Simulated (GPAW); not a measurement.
# 1T-MgI2 monolayer: dipole along the normal against field, fitted and tested on a withheld row

System: 1T-MgI2 monolayer, 2 I and 1 Mg in the cell. Cell as run: a = 4.204, b = 4.204, c = 17.349 Å, angles 90.0, 90.0, 120.0°, 3 atoms. From the study “Screening of a field by 1T-MgI2 monolayer”.

Method: GPAW, PAW setups; layer in a repeated cell with vacuum, relaxation of atoms and in-plane cell; induced dipole against applied field (GPAW 26.7.0). Settings shared by all rows: cutoff 400 eV. The levels nearest the Fermi level on the mesh lie 3.72 eV apart, so the slab is gapped there: the smearing puts the Fermi level inside the gap, and from either face the ionisation energy is the work function plus 2.2 eV. Both are Kohn-Sham levels on the mesh, and semilocal gaps are too small, so the affinity tends to come out too large and the ionisation energy too small. The layer's cell and atoms come from the relaxation; spin-orbit coupling and temperature are left out.

Computed values, one withheld:

| field (V/Å) | dipole along the normal (e·Å) |
| --- | --- |
| -0.2 | -0.0877 |
| -0.1 | -0.0438 |
| -0.05 | -0.0219 |
| 0 | 0.0007 |
| 0.05 | ? |
| 0.1 | 0.0438 |
| 0.2 | 0.0877 |
| 0.3 | 0.1316 |

What dipole along the normal should the row at field = 0.05 V/Å hold? Fit a suitable law to the other rows.

**Law.** In a weak field the induced dipole is proportional to the field, so the points should lie on a straight line whose intercept is the permanent dipole. In symbols, p = c0 + c1 F, with dipole along the normal in e·Å.

**Fit.** Least squares on 7 rows: the means are 0.0357143 for F and 0.0157714 for the value; the sums about the means are Sxx = 0.183571 and Sxy = 0.0804721. So c1 = Sxy/Sxx = 0.43837 and c0 = 0.0157714 − c1 × 0.0357143 = 1.1537e-4.

| field (V/Å) | computed | fit | computed − fit |
| --- | --- | --- | --- |
| -0.2 | -0.0877 | -0.08756 | -0.00014 |
| -0.1 | -0.0438 | -0.04372 | -0.00008 |
| -0.05 | -0.0219 | -0.02180 | -0.00010 |
| 0 | 0.0007 | 0.00012 | 0.00058 |
| 0.1 | 0.0438 | 0.04395 | -0.00015 |
| 0.2 | 0.0877 | 0.08779 | -0.00009 |
| 0.3 | 0.1316 | 0.13163 | -0.00003 |

The slope, 0.438 e Å²/V, is the response of the cell; times 14.40 eV Å it is a polarisability volume α of 6.31 Å³. Over the cell's area of 15.31 Å², 4πα/A = 5.18 Å, which in a slab model is d (1 − 1/ε).

**Prediction.** At field = 0.05 V/Å the law predicts 0.02203 e·Å. The computed value is 0.0219 e·Å, 0.00013 below the prediction. The row lies between fitted rows, so this is an interpolation. The miss is smaller than the rms residual of the fit, 0.00024.

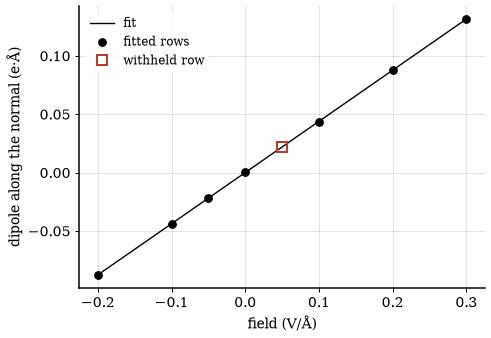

The rows, the fitted law and the withheld row.

Measured cost of this study's runs, whether or not they are used above (GPAW, whole script, PBE, MgI2, 3 atoms, k-mesh 9×9, cutoff 400 eV): 8 runs, 20 to 86 s each, on 1 thread of Arm Neoverse V2, shared host.

[Hosts, paths, dates, database ids (printed as entryN), source tags and the programs' standing remarks are cut or masked in the printed files.]
